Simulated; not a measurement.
# H9NSi3: molecular dynamics

Aim: follow the molecule's vibrations and see whether its bonds hold. The start is relaxed first. Runs: 150 steps of 0.5 fs at constant energy, with velocities drawn for 50 K; 150 steps of 0.25 fs under a Nosé-Hoover thermostat at 500 K. SMILES of the start: N[SiH]([SiH3])[SiH3].

Program: an electronic-structure code. Level of theory: RKS PBE0-D4/6-31G. These are calculated values, not measurements.

**1. The structure to begin with**

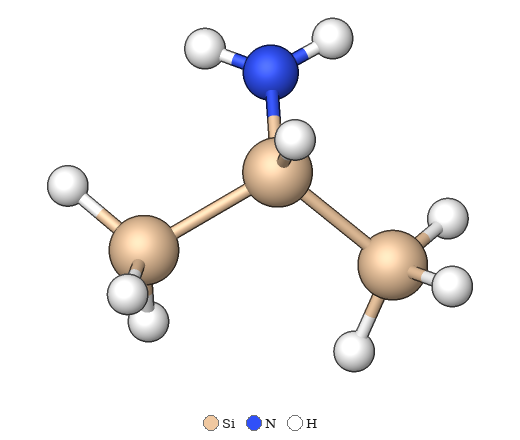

The starting structure, seen from a free direction (silicon light orange, nitrogen blue, hydrogen white).

As a file:

```xyz
13

Si    0.0000    0.0000    0.0000
N     0.0000    0.0000    1.8200
H    -0.8770   -0.2713    2.3500
H     0.8770    0.2713    2.3500
Si    2.0935    0.0000   -0.7393
H     2.5508   -1.3762   -0.9079
H     2.1573    0.6939   -2.0222
H     2.9510    0.6823    0.2255
H    -0.6877    1.1914   -0.4862
Si   -1.0456   -1.8115   -0.7393
H    -1.7029   -2.4846    0.3772
H    -2.0454   -1.4265   -1.7311
H    -0.0777   -2.7173   -1.3511
```

**2. Relaxing the start**

input.yaml reads:

```yaml
crystal:
  periodic: [false, false, false]
  atoms:
    - { symbol: Si, position_ang: [0.0, 0.0, 0.0] }
    - { symbol: "N", position_ang: [0.0, 0.0, 1.82] }
    - { symbol: H, position_ang: [-0.877, -0.2713, 2.35] }
    - { symbol: H, position_ang: [0.877, 0.2713, 2.35] }
    - { symbol: Si, position_ang: [2.0935, 0.0, -0.7393] }
    - { symbol: H, position_ang: [2.5508, -1.3762, -0.9079] }
    - { symbol: H, position_ang: [2.1573, 0.6939, -2.0222] }
    - { symbol: H, position_ang: [2.951, 0.6823, 0.2255] }
    - { symbol: H, position_ang: [-0.6877, 1.1914, -0.4862] }
    - { symbol: Si, position_ang: [-1.0456, -1.8115, -0.7393] }
    - { symbol: H, position_ang: [-1.7029, -2.4846, 0.3772] }
    - { symbol: H, position_ang: [-2.0454, -1.4265, -1.7311] }
    - { symbol: H, position_ang: [-0.0777, -2.7173, -1.3511] }
basis:
  gaussian: { orbitals: "6-31G" }
hamiltonian:
  xc: pbe0
  dispersion: d4
relax:
  f_tol: 0.02
  max_steps: 40
output:
  orbitals: {}
```

The run is started by

```console
> dft run input.yaml --threads 1 --pin off --max-ram 2048MiB --backend cpu --events-out ev --progress --plain --runs-dir out
```

Output, shortened:

```text
Warning: RAYON_NUM_THREADS=1 ignored (pool sized by the plan → 1); use --threads N
[...]
Functional definition: PBE0
[...]
890 factors; integrals over basis functions are off by at most 1.7e-4 eV
[...]
mean field -25252.99621563 eV, -928.0304938287 hartree, gradient 6.9e-5 eV, S^2 0.000000; 0 other end points of the search recorded, 0 dependent functions left out
[...]
reference -25252.99624804 eV, -928.0304950200 hartree; 29, 29 occupied and 37, 37 virtual orbitals, 890 factors
relax step   1: F+E_penalty+E_count = -25253.27113138 eV  Δ(F+E_penalty+E_count) = +0.000e0 eV  max|allowed force component| = 2.549e0 eV/Å  Δτ_max = 0.0000 Å  (21 SCF iters, accepted)
[...]
relax step   3: F+E_penalty+E_count = -25253.88173678 eV  Δ(F+E_penalty+E_count) = -5.047e-2 eV  max|allowed force component| = 4.607e-1 eV/Å  Δτ_max = 0.0978 Å  (25 SCF iters, accepted)
[...]
relax step   5: F+E_penalty+E_count = -25253.92193761 eV  Δ(F+E_penalty+E_count) = -1.118e-2 eV  max|allowed force component| = 4.255e-2 eV/Å  Δτ_max = 0.1493 Å  (21 SCF iters, accepted)
[...]
relax step   7: F+E_penalty+E_count = -25253.92863683 eV  Δ(F+E_penalty+E_count) = -5.087e-3 eV  max|allowed force component| = 8.081e-2 eV/Å  Δτ_max = 0.0351 Å  (23 SCF iters, accepted)
[...]
relax step   8: F+E_penalty+E_count = -25253.93242888 eV  Δ(F+E_penalty+E_count) = -3.792e-3 eV  max|allowed force component| = 1.732e-2 eV/Å  Δτ_max = 0.0902 Å  (21 SCF iters, accepted)
[...]
relax step   9: F+E_penalty+E_count = -25253.93196028 eV  Δ(F+E_penalty+E_count) = +4.686e-4 eV  max|allowed force component| = 1.726e-1 eV/Å  Δτ_max = 0.1960 Å  (21 SCF iters, rejected (line search))
[...]
890 factors; integrals over basis functions are off by at most 1.7e-4 eV
[...]
mean field -25253.67066327 eV, -928.0552793226 hartree, gradient 8.9e-5 eV, S^2 0.000000; 0 other end points of the search recorded, 0 dependent functions left out
[...]
```

**3. The log goes on: start relaxed**

Output, continued:

```text
reference -25253.67069641 eV, -928.0552805403 hartree; 29, 29 occupied and 37, 37 virtual orbitals, 890 factors
relax step  10: F+E_penalty+E_count = -25253.93422968 eV  Δ(F+E_penalty+E_count) = -1.801e-3 eV  max|allowed force component| = 5.341e-2 eV/Å  Δτ_max = 0.0956 Å  (20 SCF iters, accepted)
these checks for a lower state are left out or cut short: starts, cluster_reference, orbital_swaps, neighbouring_geometries, increment
890 factors; integrals over basis functions are off by at most 1.7e-4 eV
mean field -25253.67063202 eV, -928.0552781741 hartree, gradient 8.4e-5 eV, S^2 0.000000; 0 other end points of the search recorded, 0 dependent functions left out
the calculation of the forces begins
reference -25253.67066522 eV, -928.0552793939 hartree; 29, 29 occupied and 37, 37 virtual orbitals, 890 factors
relax step  11: F+E_penalty+E_count = -25253.93438972 eV  Δ(F+E_penalty+E_count) = -1.600e-4 eV  max|allowed force component| = 8.197e-2 eV/Å  Δτ_max = 0.0975 Å  (20 SCF iters, accepted)
these checks for a lower state are left out or cut short: starts, cluster_reference, orbital_swaps, neighbouring_geometries, increment
890 factors; integrals over basis functions are off by at most 1.7e-4 eV
mean field -25253.67205976 eV, -928.0553306423 hartree, gradient 9.1e-6 eV, S^2 0.000000; 0 other end points of the search recorded, 0 dependent functions left out
the calculation of the forces begins
reference -25253.67209293 eV, -928.0553318614 hartree; 29, 29 occupied and 37, 37 virtual orbitals, 890 factors
relax step  12: F+E_penalty+E_count = -25253.93567781 eV  Δ(F+E_penalty+E_count) = -1.288e-3 eV  max|allowed force component| = 5.524e-2 eV/Å  Δτ_max = 0.0201 Å  (20 SCF iters, accepted)
these checks for a lower state are left out or cut short: starts, cluster_reference, orbital_swaps, neighbouring_geometries, increment
890 factors; integrals over basis functions are off by at most 1.7e-4 eV
mean field -25253.67278627 eV, -928.0553573413 hartree, gradient 1.1e-5 eV, S^2 0.000000; 0 other end points of the search recorded, 0 dependent functions left out
the calculation of the forces begins
reference -25253.67281944 eV, -928.0553585601 hartree; 29, 29 occupied and 37, 37 virtual orbitals, 890 factors
relax step  13: F+E_penalty+E_count = -25253.93643491 eV  Δ(F+E_penalty+E_count) = -7.571e-4 eV  max|allowed force component| = 5.777e-3 eV/Å  Δτ_max = 0.0258 Å  (20 SCF iters, accepted)
these checks for a lower state are left out or cut short: starts, cluster_reference, orbital_swaps, neighbouring_geometries, increment
890 factors; integrals over basis functions are off by at most 1.7e-4 eV
mean field -25253.67295565 eV, -928.0553635659 hartree, gradient 8.3e-5 eV, S^2 0.000000; 0 other end points of the search recorded, 0 dependent functions left out
the calculation of the forces begins
reference -25253.67298879 eV, -928.0553647839 hartree; 29, 29 occupied and 37, 37 virtual orbitals, 890 factors
relax step  14: F+E_penalty+E_count = -25253.93662766 eV  Δ(F+E_penalty+E_count) = -1.927e-4 eV  max|allowed force component| = 1.357e-2 eV/Å  Δτ_max = 0.0334 Å  (21 SCF iters, accepted)
these checks for a lower state are left out or cut short: starts, cluster_reference, orbital_swaps, neighbouring_geometries, increment
890 factors; integrals over basis functions are off by at most 1.7e-4 eV
mean field -25253.67303039 eV, -928.0553663125 hartree, gradient 8.3e-5 eV, S^2 0.000000; 0 other end points of the search recorded, 0 dependent functions left out
the calculation of the forces begins
reference -25253.67306349 eV, -928.0553675289 hartree; 29, 29 occupied and 37, 37 virtual orbitals, 890 factors
relax step  15: F+E_penalty+E_count = -25253.93671776 eV  Δ(F+E_penalty+E_count) = -9.010e-5 eV  max|allowed force component| = 2.251e-2 eV/Å  Δτ_max = 0.0405 Å  (22 SCF iters, accepted)
these checks for a lower state are left out or cut short: starts, cluster_reference, orbital_swaps, neighbouring_geometries, increment
890 factors; integrals over basis functions are off by at most 1.7e-4 eV
mean field -25253.67307376 eV, -928.0553679064 hartree, gradient 2.9e-5 eV, S^2 0.000000; 0 other end points of the search recorded, 0 dependent functions left out
the calculation of the forces begins
reference -25253.67310687 eV, -928.0553691229 hartree; 29, 29 occupied and 37, 37 virtual orbitals, 890 factors
relax step  16: F+E_penalty+E_count = -25253.93673910 eV  Δ(F+E_penalty+E_count) = -2.133e-5 eV  max|allowed force component| = 1.697e-2 eV/Å  Δτ_max = 0.0039 Å  (17 SCF iters, accepted)
890 factors; integrals over basis functions are off by at most 1.7e-4 eV
mean field evaluation 96: about -25253.6786 eV, gradient 4.0e-2 eV
mean field -25253.67307376 eV, -928.0553679064 hartree, gradient 2.9e-5 eV, S^2 0.000000; 1 other end points of the search recorded, 0 dependent functions left out
the calculation of the forces begins
reference -25253.67310687 eV, -928.0553691229 hartree; 29, 29 occupied and 37, 37 virtual orbitals, 890 factors
Total energy: -25253.93677220 eV, -928.0650586451 hartree
Atom 0 at    -0.008722     0.011406     0.135655 Å, force     0.001523    -0.004184     0.010274 eV/Å
Atom 1 at     0.162425    -0.240941     1.882262 Å, force    -0.005640     0.000341    -0.016971 eV/Å
Atom 2 at    -0.548526    -0.689253     2.436329 Å, force     0.003407     0.001426     0.002557 eV/Å
Atom 3 at     0.914080     0.163466     2.415773 Å, force     0.000988    -0.000124     0.007048 eV/Å
Atom 4 at     2.150630     0.154064    -0.801974 Å, force     0.002917     0.002857    -0.003480 eV/Å
Atom 5 at     2.861071    -1.168521    -0.706916 Å, force    -0.002455     0.001120    -0.000113 eV/Å
Atom 6 at     2.067984     0.548201    -2.252344 Å, force     0.001292    -0.000033     0.001916 eV/Å
Atom 7 at     2.980063     1.184668    -0.080528 Å, force    -0.001853    -0.001648    -0.000501 eV/Å
Atom 8 at    -0.756095     1.275826    -0.243763 Å, force     0.000710     0.000467    -0.001224 eV/Å
Atom 9 at    -1.204197    -1.814379    -0.758921 Å, force    -0.003589    -0.003753    -0.002759 eV/Å
Atom 10 at    -2.481958    -2.042164     0.006837 Å, force     0.003202     0.001011    -0.001913 eV/Å
Atom 11 at    -1.558518    -1.556709    -2.199171 Å, force     0.001119    -0.000757     0.004880 eV/Å
Atom 12 at    -0.384936    -3.074165    -0.687638 Å, force    -0.001620     0.003278     0.000286 eV/Å
Dipole moment:    -0.009800     0.023489     0.241130 e Å
```

Wall time 53 s (1 thread of Arm Neoverse V2, shared host); peak memory 0.16 GiB.

Step by step:

```csv
step,energy from step 1 (eV),largest force component (eV/Å)
1,0.0000,2.5491
2,-0.5601,0.9504
3,-0.6106,0.4607
4,-0.6396,0.2809
5,-0.6508,0.0425
6,-0.6524,0.1796
7,-0.6575,0.0808
8,-0.6613,0.0173
9x,-0.6608,0.1726
10,-0.6631,0.0534
11,-0.6633,0.0820
12,-0.6645,0.0552
13,-0.6653,0.0058
14,-0.6655,0.0136
15,-0.6656,0.0225
16,-0.6656,0.0170
```

Step 1 is the start. 1 step was tried and not accepted (9; marked x where the table lists them).

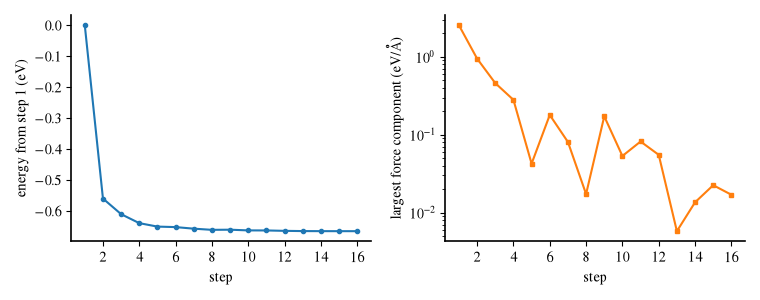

How energy and force went from step to step.

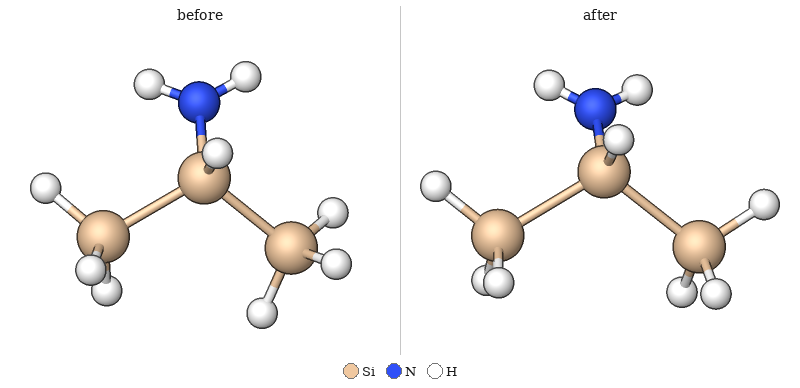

Before and after, at one scale.

After: Bond lengths: Si1–N2 1.773 Å, N2–H3 1.007 Å, N2–H4 1.007 Å, Si1–Si5 2.358 Å, Si5–H6 1.504 Å, Si5–H7 1.505 Å, Si5–H8 1.507 Å, Si1–H9 1.517 Å, Si1–Si10 2.359 Å, Si10–H11 1.507 Å, Si10–H12 1.505 Å, Si10–H13 1.504 Å. Angles (14 of 21 angles, heavy atoms first): N2–Si1–Si5 108.2°, N2–Si1–Si10 108.2°, Si5–Si1–Si10 111.1°, Si1–N2–H3 122.5°, Si1–N2–H4 122.5°, N2–Si1–H9 114.4°, Si5–Si1–H9 107.5°, H9–Si1–Si10 107.5°, Si1–Si5–H6 110.7°, Si1–Si5–H7 110.4°, Si1–Si5–H8 110.8°, Si1–Si10–H11 110.7°, Si1–Si10–H12 110.5°, Si1–Si10–H13 110.7°.

**4. Run 1**

150 steps of 0.5 fs at constant energy, with velocities drawn for 50 K, from the relaxed start. H is given a mass of 10 u.

input.yaml reads:

```yaml
crystal:
  periodic: [false, false, false]
  atoms:
    - { symbol: Si, position_ang: [-0.008722, 0.011406, 0.135655] }
    - { symbol: "N", position_ang: [0.162425, -0.240941, 1.882262] }
    - { symbol: H, position_ang: [-0.548526, -0.689253, 2.436329] }
    - { symbol: H, position_ang: [0.91408, 0.163466, 2.415773] }
    - { symbol: Si, position_ang: [2.15063, 0.154064, -0.801974] }
    - { symbol: H, position_ang: [2.861071, -1.168521, -0.706916] }
    - { symbol: H, position_ang: [2.067984, 0.548201, -2.252344] }
    - { symbol: H, position_ang: [2.980063, 1.184668, -0.080528] }
    - { symbol: H, position_ang: [-0.756095, 1.275826, -0.243763] }
    - { symbol: Si, position_ang: [-1.204197, -1.814379, -0.758921] }
    - { symbol: H, position_ang: [-2.481958, -2.042164, 0.006837] }
    - { symbol: H, position_ang: [-1.558518, -1.556709, -2.199171] }
    - { symbol: H, position_ang: [-0.384936, -3.074165, -0.687638] }
basis:
  gaussian: { orbitals: "6-31G" }
hamiltonian:
  xc: pbe0
  dispersion: d4
md:
  timestep: 0.5
  n_steps: 150
  ensemble: nve
  temperature: 50.0
  initial_velocities: maxwell_boltzmann
  seed: 51060
  masses: [{ species: H, mass: 10.0 }]
```

The run is started by

```console
> dft run input.yaml --threads 1 --pin off --max-ram 2048MiB --backend cpu --events-out ev --progress --plain --runs-dir out
```

Output, shortened:

```text
Warning: RAYON_NUM_THREADS=1 ignored (pool sized by the plan → 1); use --threads N
[...]
Functional definition: PBE0
[...]
887 factors; integrals over basis functions are off by at most 1.7e-4 eV
[...]
mean field -25253.67306190 eV, -928.0553674704 hartree, gradient 6.6e-5 eV, S^2 0.000000; 0 other end points of the search recorded, 0 dependent functions left out
[...]
reference -25253.67309444 eV, -928.0553686664 hartree; 29, 29 occupied and 37, 37 virtual orbitals, 887 factors
md step     0: t =     0.00 fs  T =    50.0 K  F+E_penalty+E_count = -25253.93672725 eV  E_kin = 0.071093 eV  conserved = -25253.86563425 eV  (22 SCF iters)
[...]
md step    18: t =     9.00 fs  T =    30.5 K  F+E_penalty+E_count = -25253.90895363 eV  E_kin = 0.043346 eV  conserved = -25253.86560801 eV  (17 SCF iters)
[...]
md step    36: t =    18.00 fs  T =    26.2 K  F+E_penalty+E_count = -25253.90283288 eV  E_kin = 0.037215 eV  conserved = -25253.86561797 eV  (17 SCF iters)
[...]
md step    54: t =    27.00 fs  T =    19.8 K  F+E_penalty+E_count = -25253.89369542 eV  E_kin = 0.028084 eV  conserved = -25253.86561125 eV  (17 SCF iters)
[...]
md step    72: t =    36.00 fs  T =    19.3 K  F+E_penalty+E_count = -25253.89309683 eV  E_kin = 0.027486 eV  conserved = -25253.86561080 eV  (17 SCF iters)
md step    73: t =    36.50 fs  T =    20.0 K  F+E_penalty+E_count = -25253.89403286 eV  E_kin = 0.028421 eV  conserved = -25253.86561191 eV  (18 SCF iters)
md step    74: t =    37.00 fs  T =    20.7 K  F+E_penalty+E_count = -25253.89501741 eV  E_kin = 0.029404 eV  conserved = -25253.86561311 eV  (17 SCF iters)
```

**5. The output, continued: dynamics from the start**

Output, continued, shortened:

```text
md step    75: t =    37.50 fs  T =    21.4 K  F+E_penalty+E_count = -25253.89603032 eV  E_kin = 0.030416 eV  conserved = -25253.86561445 eV  (17 SCF iters)
[...]
md step    94: t =    47.00 fs  T =    26.2 K  F+E_penalty+E_count = -25253.90291725 eV  E_kin = 0.037305 eV  conserved = -25253.86561255 eV  (18 SCF iters)
[...]
md step   113: t =    56.50 fs  T =    32.5 K  F+E_penalty+E_count = -25253.91184625 eV  E_kin = 0.046232 eV  conserved = -25253.86561382 eV  (18 SCF iters)
[...]
md step   132: t =    66.00 fs  T =    32.4 K  F+E_penalty+E_count = -25253.91175204 eV  E_kin = 0.046135 eV  conserved = -25253.86561750 eV  (18 SCF iters)
[...]
md step   149: t =    74.50 fs  T =    19.2 K  F+E_penalty+E_count = -25253.89287584 eV  E_kin = 0.027270 eV  conserved = -25253.86560576 eV  (17 SCF iters)
[...]
Atom 3 at     0.820381     0.307134     2.443145 Å, force     0.274829     0.233468     0.000498 eV/Å
Atom 4 at     2.140679     0.136487    -0.798724 Å, force     0.157148    -0.108490    -0.264922 eV/Å
Atom 5 at     2.881787    -1.164062    -0.603338 Å, force    -0.046792     0.074876    -0.102431 eV/Å
Atom 6 at     2.113924     0.528778    -2.255947 Å, force    -0.071733    -0.186181     0.010620 eV/Å
Atom 7 at     2.929634     1.211886    -0.144881 Å, force     0.208226     0.246568     0.289563 eV/Å
Atom 8 at    -0.763417     1.245318    -0.269631 Å, force     0.044208    -0.032682     0.089606 eV/Å
Atom 9 at    -1.205879    -1.808572    -0.767851 Å, force    -0.438229    -0.067492     0.053417 eV/Å
Atom 10 at    -2.520430    -2.013811    -0.010023 Å, force     0.384258    -0.005469    -0.114712 eV/Å
Atom 11 at    -1.608721    -1.502011    -2.195313 Å, force     0.146905    -0.028541     0.118849 eV/Å
Atom 12 at    -0.404237    -3.086812    -0.740519 Å, force    -0.084767     0.058426    -0.000843 eV/Å
Dipole moment:    -0.010917    -0.002040     0.260893 e Å
```

Wall time 7.5 min (1 thread of Arm Neoverse V2, shared host); peak memory 0.15 GiB.

**6. Frames and traces**

The trajectory, every 11 steps (energies from step 0):

```csv
time (fs),T (K),potential energy change (meV/atom),total energy change (meV/atom)
0.0,50,0.0,0.00
5.5,40,1.1,0.00
11.0,27,2.5,0.00
16.5,25,2.7,0.00
22.0,26,2.6,0.00
27.5,19,3.4,0.00
33.0,17,3.6,0.00
38.5,23,3.0,0.00
44.0,27,2.5,0.00
49.5,26,2.6,0.00
55.0,30,2.1,0.00
60.5,37,1.4,0.00
66.0,32,1.9,0.00
71.5,22,3.0,0.00
75.0,19,3.4,0.00
```

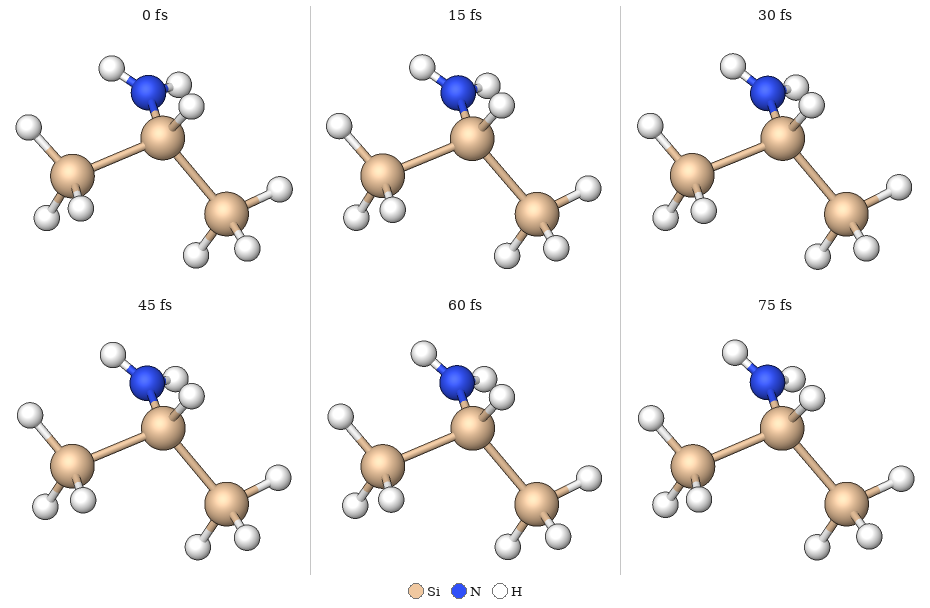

The system at six times, viewed from a chosen angle. Sticks join atoms within a bonding distance in each frame.

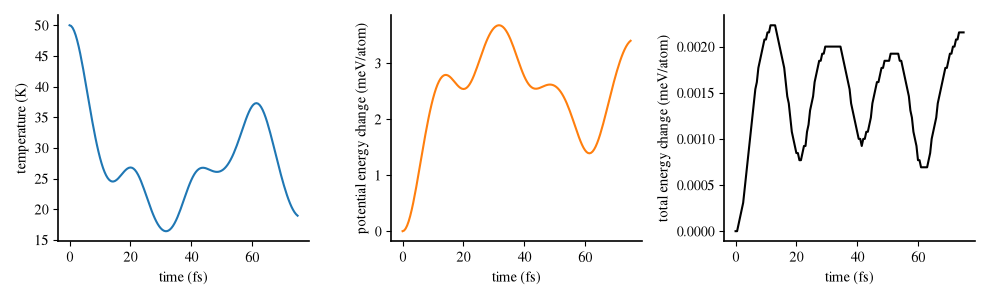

Traces against time; each panel has its own scale.

(Continued in part 2 of 2.)
